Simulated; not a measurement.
**Band-structure calculation, with input and output: MoS2**

System: MoS2 (slab, 3 atoms in the cell).
Method: DFT PBE+D3(BJ), scalar-relativistic, plane waves, PAW, no spin polarisation.

It belongs to a series of runs on one base structure; here: bands, density of states and charges of the sheet. Figures and captions count atoms from 1; the log counts them from 0 in places.

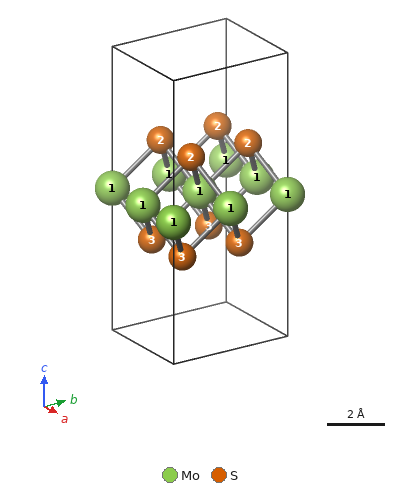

Fig. 1: The input geometry (ball-and-stick view of the 2 × 2 repeat of the cell, with the vacuum cut short, seen slightly off an axis; atoms are numbered from 1 in the order of the input). An atom can appear more than once, as a periodic image.

## The input
```yaml
crystal:
  lattice:
    - [3.1358729981, 0.0, 0.0]
    - [-1.5679364991, 2.7157456794, 0.0]
    - [0.0, 0.0, 32.0]
  atoms:
    - { symbol: Mo, position: [0.0, 0.0, 0.5] }
    - { symbol: S, position: [0.3333333333, 0.6666666667, 0.5502572027] }
    - { symbol: S, position: [0.6666666667, 0.3333333333, 0.4497427973] }
  periodic: [true, true, false]
basis:
  ecutwfc: 420
kpoints:
  mp_grid: { grid: [18, 18, 1] }
  band_path:
    path:
      - [0, 0, 0]
      - [0.5, 0, 0]
      - [0.3333333333333, 0.3333333333333, 0]
      - [0, 0, 0]
    npoints: 16
hamiltonian:
  xc: pbe
  dispersion: d3bj
scf:
  occupations: { method: gaussian, width: 0.1 }
output:
  forces: true
  stress: true
  eigenvalues: true
  populations: true
  dos: { projected: true, de: 0.02, nscf_kmesh: { grid: [36, 36, 1] } }
  bader: true
  write_density: true
  write_potential: true
  elf: true
  volumetric_format: npy
```

Command:
```bash
dft run input.yaml --threads 2 --pin off --max-ram 5120MiB --backend cpu --events-out ev --progress --plain --runs-dir out
```

## Log
```
Engine: dft, x86_64-unknown-linux-gnu
Pseudopotentials: kind: paw
Pseudopotential: Mo, paw, valence charge 14, recommended cutoff 420 eV (normal), Mo.paw
Pseudopotential: S, paw, valence charge 6, recommended cutoff 420 eV (normal), S.paw
Functional definition: PBE
  parameter kappa = 0.804
  parameter beta = 0.06672455060314922
  exchange = pbe_x(kappa = kappa, mu = beta*pi^2/3)
  correlation = pbe_c(beta = beta)
Crystal: 3 atoms, lattice volume = 272.519 Å³
Basis set: ecut = 420 eV, 5279 PW (Γ), exchange–correlation on 48×48×432 points (8 copies of the dense FFT grid, shifted against one another)
Bands: 17, of which v1, the nominal top of the filled ones, is band 13 counted from 1 (12 counted from 0)
Symmetry: 12 space group operations
Space group: P-3m1 (ITA 164), of the structure as read, at distance tolerance 6.5e-5 Å
k-points: 37 of 324
Non-local potential: Mo, projectors of the file, l = 0: 3, l = 1: 2, l = 2: 2, l = 3: 1
Non-local potential: S, projectors of the file, l = 0: 2, l = 1: 2, l = 2: 2
PAW form: soft (Blöchl's): semilocal exchange-correlation on the pseudo side does not see the compensation charge
PAW one-centre angular grid: Mo, 590 points (default); XC on 64 Gauss nodes
PAW one-centre angular grid: S, 110 points (default); XC on 64 Gauss nodes
Initial density: superposition of atomic densities (neutral atoms: chi_scale 0, normalization atom), corrected by the library's trained network
Initial wavefunctions: pseudopotential atomic-orbital guess
Functional: x = pbe(κ = 0.804, μ = 0.2195149727645171), c = pbe(β = 0.06672455060314922)
SCF iter   1: F=—  HF=-6762.929644 eV  |F-HF|=—  |Δ(HF+E_count)|=         —  Δρ=2.24e-3  dr2=1.74e-2  ethr=1.77e-3  ⟨swp⟩=13.8  Hψ=6149  notcnv=0
preconditioner: auto → LDOS  [metal: Δε(μ)=0.007 eV  Ē_g=7.914 eV  σ=0.100 eV  W_gap=0.04  n_scr=18 (ndim 8)  ℏωp=9.5 eV  f_vac=0.776  D(μ)=1.58/eV (n_scr^D=10)  β→1.0]
SCF iter   2: F=—  HF=-6762.929534 eV  |F-HF|=—  |Δ(HF+E_count)|=   1.09e-4  Δρ=6.34e-4  dr2=8.94e-4  ethr=6.69e-5  ⟨swp⟩=3.5  Hψ=1794  notcnv=0
SCF iter   3: F=—  HF=-6762.929406 eV  |F-HF|=—  |Δ(HF+E_count)|=   1.28e-4  Δρ=2.39e-4  dr2=1.65e-4  ethr=3.44e-6  ⟨swp⟩=3.5  Hψ=1570  notcnv=0
SCF iter   4: F=—  HF=-6762.929365 eV  |F-HF|=—  |Δ(HF+E_count)|=   4.13e-5  Δρ=3.62e-5  dr2=3.54e-6  ethr=6.35e-7  ⟨swp⟩=3.5  Hψ=1426  notcnv=0
SCF iter   5: F=—  HF=-6762.929410 eV  |F-HF|=—  |Δ(HF+E_count)|=   4.49e-5  Δρ=7.69e-6  dr2=2.63e-7  ethr=1.36e-8  ⟨swp⟩=3.8  Hψ=1512  notcnv=0
SCF iter   6: F=-6762.929410 eV  HF=-6762.929410 eV  |F-HF|=4.25e-8  |Δ(HF+E_count)|=   2.36e-7  Δρ=2.79e-6  dr2=3.61e-8  ethr=3.85e-10  ⟨swp⟩=21.0  Hψ=7827  notcnv=0
SCF 1 converged in 6 iterations: F = -6762.929410 eV  dr2 = 3.61e-8
  greatest PAW one-centre occupation: 0.998 electrons in one spin orbital (limit 2), on the Mo atom at site 0 (counted from 0), in its partial waves of l = 0
NSCF: frozen V_eff on 49 k-points
NSCF: frozen V_eff on 127 k-points
WARN: The input density's exchange-correlation potential varies sharply where the density is thin. Do not read a vacuum level from v_tot or v_xc, or from such a field of the output density. On a cell that repeats whose density bears no net charge and no dipole along the vacuum's axis use v_es (v_loc + v_h of the components); under efield.dipole_correction with no amplitude use v_es + v_field, which holds any external_charges[].barrier, or the levels of the report's work_function block, which leave it out; under a non-zero efield.amplitude the vacuum is tilted and has no level; on a cell that repeats and bears such a dipole with no correction it is tilted too, and efield.dipole_correction with no amplitude gives each side of its ramp a level where efield: is served; in a cell that repeats whose density bears a net charge (total_charge, or a fill off its count) it is curved and has none; of a slab under crystal.periodic whose density bears no net charge use v_es, which has a level on each side, short of where the two are joined; of another it falls or rises all the way out and has none; of a slab beside external_charges read slab_vacuum_level instead, which it has where they leave it neutral. The grid or the basis barely resolves most such structure, and the values can differ between equally converged runs; as a rule a tighter scf.convergence.dr2_threshold does not remove it. Where the density itself ripples (under the LDA too) a higher basis.ecutwfc lessens it. The files hold the spikes' plane waves up to the density's cutoff. Files: v_tot and the like, and their columns of v_z.tsv (output.write_potential); v_xc and the like, and their columns of v_comp_z.tsv (output.write_potential_components); where files of the output density stand in their place, no point of their own thin density is over the threshold below, and this is of outcome.potential() and, of a run that writes arrays (npy), the arrays of these names. Measured: with its Gaussian average of σ = 0.25 Å subtracted twice, the exchange-correlation potential is over 0.1 eV at 72 of the grid points where the equally averaged density (valence and model cores) is under 1e-3 e/Å³, and 0.130 eV at the most among them, at an averaged density of -1.1e-8 e/Å³ (the average of a rippling density can be negative). See output.write_potential in the manual, Limitations
SCF converged after 6 iterations
Free energy (F): -6762.929410 eV
Harris-Foulkes:  -6762.929410 eV  (|F-HF|=4.25e-8)
Internal energy: -6762.921399 eV  (E = F + TS)
E sigma→0 (E₀):  -6762.925405 eV
Entropy (-TS):   -0.008011 eV (-2.670 meV/atom)
Fermi energy:    -5.063616 eV
--- Per-component energies (eV) ---
  E_band       = -576.406684
  E_kinetic    = 655.525797
  E_local      = -48763.184452  (includes V_loc(G=0)·N_el)
  E_nonlocal   = 199.447909
  E_hartree    = 23944.762789
  E_xc         = -377.982858
  E_vxc        = -404.288160  (∫ρ·V_xc dr)
  E_paw        = -4401.582005  (= ΣΔE_a)
  E_vpaw       = -153.417411  (= ΣTr[D̂ρ^β])
  E_aug_tail   = 0.000044  (compensation charges beyond the density's cutoff)
  E_ewald      = 21981.053718
  E_disp       = -0.962340  (pairwise vdW)
  E_smearing   = -0.008011  (= −TS)
  E_closure    = 0.000000  (closes the sum)
  Σ components = -6762.929410   (vs F -6762.929410, Δ=0.00e0)
--- Forces (eV/Å), atoms counted from 1 ---
  atom   1  Mo     0.00000000    -0.00000000     0.00000000
  atom   2  S      0.00000000     0.00000000    -0.00037137
  atom   3  S     -0.00000000    -0.00000000     0.00037137
  max |Σ_I F_I| component: 4.63e-18 eV/Å
--- 2D stress c σ (N/m, compression-positive) ---
       -0.001608      -0.000000      -0.000000
       -0.000000      -0.001608       0.000000
        0.000000       0.000000       0.000000
  P = ½ c Tr σ = -0.0016 N/m
--- Band table (eV; the first three rows and the last of 37) ---
  k-point 0: bands = ["-66.8690", "-40.9494", "-40.8045", "-40.8045", "-20.0575", "-18.9387", "-11.5762", "-8.8002", "-8.8002", "-8.2059", "-6.2314", "-5.9458", "-5.9458", "-5.1326", "-5.1326", "-1.8543", "-1.8543"]
  k-point 1: bands = ["-66.8677", "-40.9468", "-40.8176", "-40.8075", "-20.0067", "-18.9201", "-11.5100", "-9.0896", "-8.7699", "-7.9656", "-6.3490", "-6.1464", "-6.1324", "-5.0481", "-4.9448", "-2.0353", "-1.8824"]
  k-point 2: bands = ["-66.8638", "-40.9394", "-40.8552", "-40.8161", "-19.8575", "-18.8658", "-11.3179", "-9.5424", "-8.6925", "-7.7003", "-6.9614", "-6.4902", "-6.1964", "-4.9220", "-4.6385", "-2.4166", "-1.9397"]
  k-point 36: bands = ["-66.8183", "-41.0982", "-41.0982", "-40.8530", "-17.8140", "-17.8140", "-10.7868", "-10.7868", "-10.5989", "-9.0083", "-9.0083", "-8.9300", "-4.6609", "-4.6609", "-4.0766", "-1.8179", "-1.8179"]
--- Löwdin populations: 3 sites ---
  site symbol       q [e]
     0     Mo     13.6511
     1      S      6.0749
     2      S      6.0749
  spilling = 0.007660 (of n_electrons = 26.000000)
--- Bader charges: 3 sites ---
  site symbol  charge [e]  shift [e]
     0     Mo      1.2675     0.0017
     1      S     -0.6338     0.0009
     2      S     -0.6338     0.0009
  estimated error of the sums over rays = 5.6e-4 e
```

## File bader_charges.tsv
```
# site	symbol	x_ang	y_ang	z_ang	partial_charge_e	electrons	volume_ang3	relative_density_drop	shared_charge_e	partial_wave_shift_e
# quadrature_error_electrons = 5.6e-4
0	Mo	0.0000	0.0000	16.0000	1.26752	40.73248	12.38	-	1.26752	0.00172
1	S	0.0000	1.8105	17.6082	-0.63376	16.63376	23.28	-	-0.63376	0.00086
2	S	1.5679	0.9052	14.3918	-0.63376	16.63376	23.28	-	-0.63376	0.00086
```

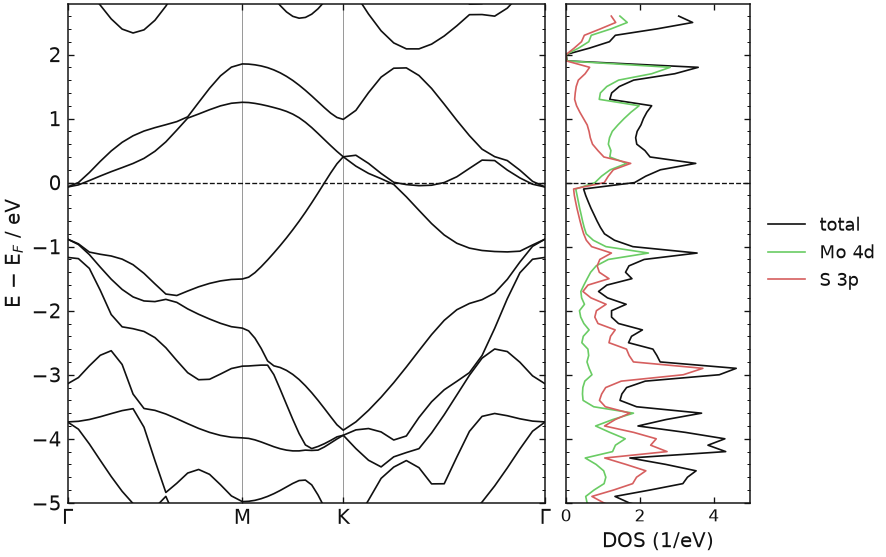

Fig. 2: Band structure along Γ–M–K–Γ and density of states (projected on Löwdin-orthogonalised atomic shells), with energies from the Fermi level. Bands cross the Fermi level: a metal at this level of theory.

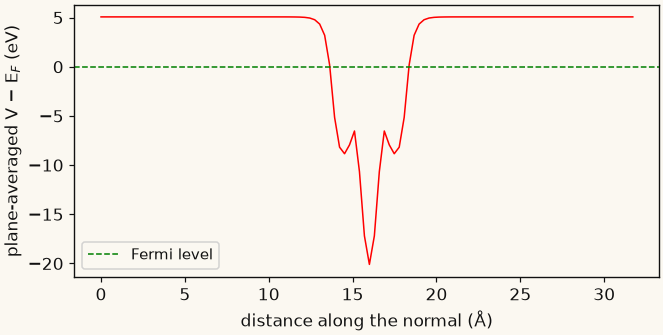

Fig. 3: Plane average of the electrostatic potential energy of an electron across the cell, from the Fermi level. The vacuum level lies 5.06 eV above the Fermi level.

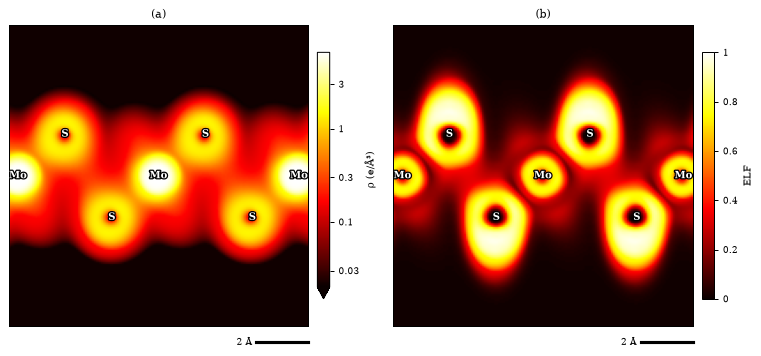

Fig. 4: (a) valence charge density (pseudo); (b) ELF on the (110) plane of the calculation cell, a cut from vacuum to vacuum. Mo–S (2.42 Å): ρ is about 0.56 e/Å³ halfway; the ELF is about 0.40 at the midpoint. The density dies away to nearly zero in the vacuum. The strong features right at Mo lie inside the PAW spheres (semicore, d or f shells) and say nothing about bonding. Core electrons are frozen (PAW), so the fields are smoothed inside the atomic spheres.

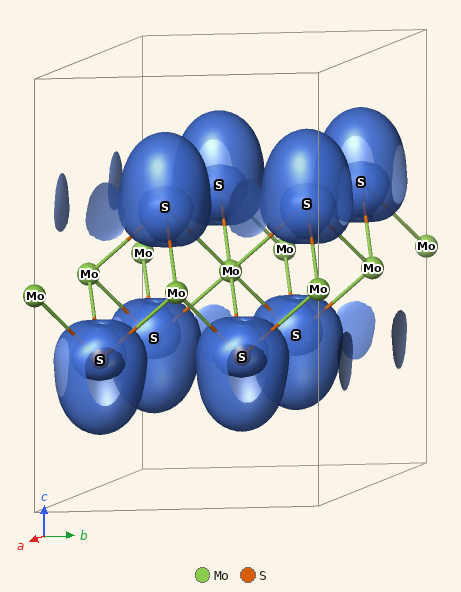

Fig. 5: Isosurface of the ELF at 0.75 (blue), seen slightly off an axis. Core shells and regions of very low density are left out. Sticks mark near contacts. Along the contacts the grid gives the following. Mo–S (2.42 Å): the ELF is about 0.40 at the midpoint.

## Results in brief

```csv
quantity,value
outcome,converged
electrons treated,26
free energy,−6762.9294 eV
"work function, top face",5.06 eV
"work function, bottom face",5.06 eV
Fermi energy,−5.064 eV
gap on the k-point mesh,none (metallic)
work function (upper face),5.06 eV
largest force (length of the vector),under 0.001 eV/Å
hardware,"2 threads of Intel Xeon @ 2.50GHz (Skylake/Cascade Lake), 64 GiB of memory available, shared host"
wall time,41 s (CPU time 81 s)
peak memory,0.75 GiB
```

## Notes

The program warns: the exchange-correlation potential is rough where the density is thin.
